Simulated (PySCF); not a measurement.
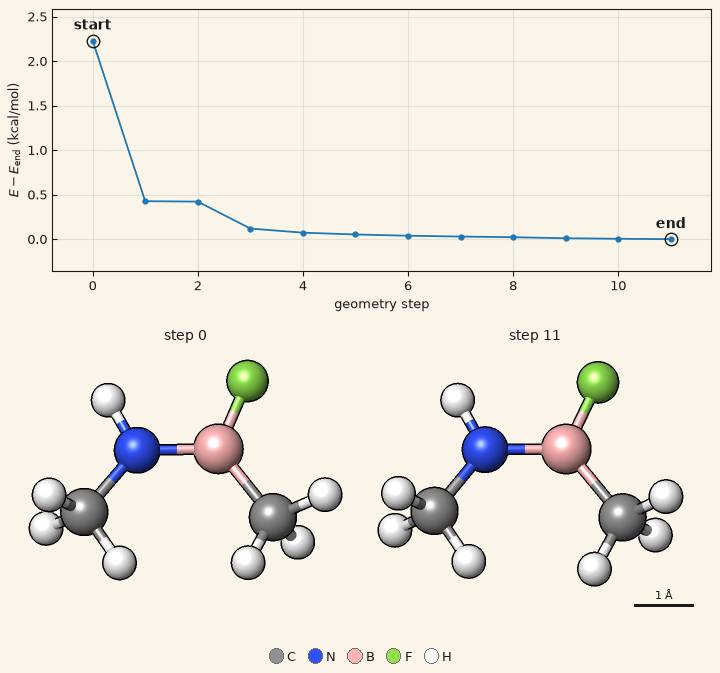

First and last geometry of a relaxation of C₂H₇BFN, with the history of the run. Style: ball-and-stick. Shown at a tilt.

The start comes from GFN2-xTB. Its atoms were then displaced at random by about 0.01 Å.

Computed with PySCF, PBE0-D3(BJ)/def2-SVP geometry optimisation, gas phase. 

### Read the history and describe the run.

It converged. The atom that moves furthest after the best rigid fit is an H atom (0.22 Å). Largest moves by element: H 0.22 Å, F 0.07 Å, C 0.06 Å, B 0.04 Å, N 0.02 Å. Among the contacts that change: C–H 1.067 → 1.098 Å, B–C 1.547 → 1.571 Å, C–H 1.123 → 1.102 Å, H–N 1.029 → 1.015 Å. Bond angles that change, for instance: C–N–H 111.8° → 114.7°, C–B–F 120.5° → 117.7°, H–C–H 103.4° → 106.1°. The energy falls by 2.23 kcal/mol in 11 geometry steps. The run took 43 s on 1 thread of Arm Neoverse V1, with other jobs on the host.
